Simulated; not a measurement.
**What a change does: geometry relaxation on SnO$_{2}$**

System: SnO$_{2}$, multiplicity 3.
Method of the first run: UKS B3LYP-D4/def2-TZVP.

The geometry: B3LYP-D4/def2-TZVP start. Text and figures count atoms from 1; the logs count them from 0 in places.

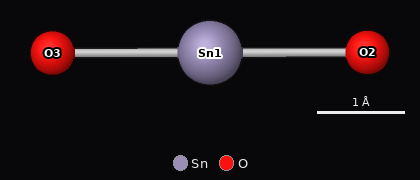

Figure 1. The starting structure (ball-and-stick view, seen on its broad side; atoms are numbered from 1 in the order of the input). Sticks mark near contacts. Bond lengths as drawn: O–Sn 1.81 Å.

**Input file, the first run**
```yaml
crystal:
  periodic: [false, false, false]
  atoms:
    - {symbol: Sn, position_ang: [0.000062, 0.000000, 0.000008]}
    - {symbol: O, position_ang: [-0.080179, 1.768361, 0.395097]}
    - {symbol: O, position_ang: [0.080126, -1.768361, -0.395115]}
basis:
  gaussian: {orbitals: def2-TZVP}
magnetization: {spin_polarized: true, initial_magnetization: 2}
hamiltonian: {xc: {name: B3LYP}, dispersion: d4}
scf: {lower_state_search: "off"}
output: {orbitals: {seedname: orbitals}}
relax: {f_tol: 0.02, max_steps: 100}
```

Command:
```bash
dft run in.yaml --threads 2 --pin off --events-out ev --progress --plain --max-ram 4352MiB
```

Hardware: 2 threads of Arm Neoverse V2, 23 GiB of memory available, shared host.

**Output, shortened to warnings, some set-up lines, iterations and results (the first run)**
```
[...]
mean field evaluation 1: about -9914.0801 eV, gradient 5.2e1 eV
mean field evaluation 2: about -9851.4869 eV, gradient 1.2e2 eV
mean field evaluation 4: about -9924.4088 eV, gradient 3.0e0 eV
mean field evaluation 8: about -9924.5164 eV, gradient 1.3e-1 eV
mean field evaluation 16: about -9924.5165 eV, gradient 5.4e-4 eV
[... 14 lines ...]
relax step  12: F+E_penalty+E_count = -9926.26426355 eV  Δ(F+E_penalty+E_count) = -1.590e-1 eV  max|allowed force component| = 3.893e-1 eV/Å  Δτ_max = 0.1925 Å  (38 SCF …
mean field evaluation 128: about -9926.1890 eV, gradient 1.8e-6 eV
relax step  13: F+E_penalty+E_count = -9926.28378600 eV  Δ(F+E_penalty+E_count) = -1.952e-2 eV  max|allowed force component| = 1.197e-1 eV/Å  Δτ_max = 0.1250 Å  (31 SCF …
relax step  14: F+E_penalty+E_count = -9926.28725014 eV  Δ(F+E_penalty+E_count) = -3.464e-3 eV  max|allowed force component| = 4.418e-2 eV/Å  Δτ_max = 0.0541 Å  (26 SCF …
relax step  15: F+E_penalty+E_count = -9926.28783865 eV  Δ(F+E_penalty+E_count) = -5.885e-4 eV  max|allowed force component| = 1.621e-3 eV/Å  Δτ_max = 0.0150 Å  (27 SCF …
Total energy: -9926.28804277 eV, -364.7843572920 hartree
Atom 0 at     0.864965     0.001979     0.166607 Å, force    -0.001621    -0.000004    -0.000312 eV/Å
Atom 1 at    -0.498057     1.445845     0.239959 Å, force     0.000859    -0.001064    -0.000082 eV/Å
Atom 2 at    -0.366899    -1.447825    -0.406576 Å, force     0.000762     0.001068     0.000394 eV/Å
Dipole moment:     0.664805     0.001521     0.128056 e Å
Checks for a lower state left out: stability, starts, cluster_reference, orbital_swaps, neighbouring_geometries, increment
```

For the second run the input was changed thus:
```diff
-magnetization: {spin_polarized: true, initial_magnetization: 2}
+magnetization: {spin_polarized: true, initial_magnetization: 4}
```

How does the second run compare with the first run?

With the same method and basis, the second run lies 72.6 kcal/mol higher. The HOMO goes from −8.03 to −4.95 eV. The LUMO goes from −4.80 to −5.59 eV. Where the LUMO lies below the HOMO, the two belong to different spins, or the levels aren't filled from the bottom. The dipole moment goes from 3.25 to 1.68 D. On the same kind of shared host the second run took about 3.1 times as long.

**Output, shortened to warnings, some set-up lines, iterations and results (the second run)**
```
WARN: the results are in doubt because the forces break the atoms' symmetry
WARN: the results are in doubt because the forces break the atoms' symmetry
WARN: the results are in doubt because the forces break the atoms' symmetry
[...]
mean field evaluation 1: about -9916.5580 eV, gradient 3.1e1 eV
mean field evaluation 2: about -9906.8847 eV, gradient 5.8e1 eV
mean field evaluation 4: about -9920.0399 eV, gradient 1.5e0 eV
mean field evaluation 8: about -9920.0473 eV, gradient 1.2e-2 eV
mean field evaluation 16: about -9920.1180 eV, gradient 6.2e-5 eV
[... 19 lines ...]
relax step  14: F+E_penalty+E_count = -9923.07660380 eV  Δ(F+E_penalty+E_count) = -8.593e-2 eV  max|allowed force component| = 1.915e-1 eV/Å  Δτ_max = 0.2000 Å  (34 SCF …
mean field evaluation 224: about -9923.0386 eV, gradient 9.6e-5 eV
relax step  15: F+E_penalty+E_count = -9923.12548477 eV  Δ(F+E_penalty+E_count) = -4.888e-2 eV  max|allowed force component| = 3.229e-1 eV/Å  Δτ_max = 0.1953 Å  (35 SCF …
relax step  16: F+E_penalty+E_count = -9923.14011901 eV  Δ(F+E_penalty+E_count) = -1.463e-2 eV  max|allowed force component| = 5.374e-2 eV/Å  Δτ_max = 0.0536 Å  (29 SCF …
relax step  17: F+E_penalty+E_count = -9923.14060343 eV  Δ(F+E_penalty+E_count) = -4.844e-4 eV  max|allowed force component| = 9.812e-4 eV/Å  Δτ_max = 0.0153 Å  (25 SCF …
Total energy: -9923.14082028 eV, -364.6686989989 hartree
Atom 0 at     0.352554    -0.117251     0.596292 Å, force    -0.000580     0.000193    -0.000981 eV/Å
Atom 1 at    -0.256678     1.832576     0.098204 Å, force     0.000306    -0.000437     0.000414 eV/Å
Atom 2 at    -0.095867    -1.715324    -0.694506 Å, force     0.000275     0.000244     0.000567 eV/Å
Dipole moment:     0.175197    -0.058267     0.296323 e Å
Checks for a lower state left out: stability, starts, cluster_reference, orbital_swaps, neighbouring_geometries, increment
```

**The two runs side by side**

| quantity | the first run | the second run |
| --- | --- | --- |
| outcome | converged | converged |
| total energy (hartree) | −364.784357 | −364.668699 |
| HOMO (eV) | −8.03 | −4.95 |
| LUMO (eV) | −4.80 | −5.59 |
| dipole moment (D) | 3.25 | 1.68 |
| ⟨S²⟩ | 2.018 | 6.021 |
| largest force (eV/Å) | 0.002 | 0.001 |
| basis functions | 112 | 112 |
| wall time (shared host) | 23 s | 72 s |
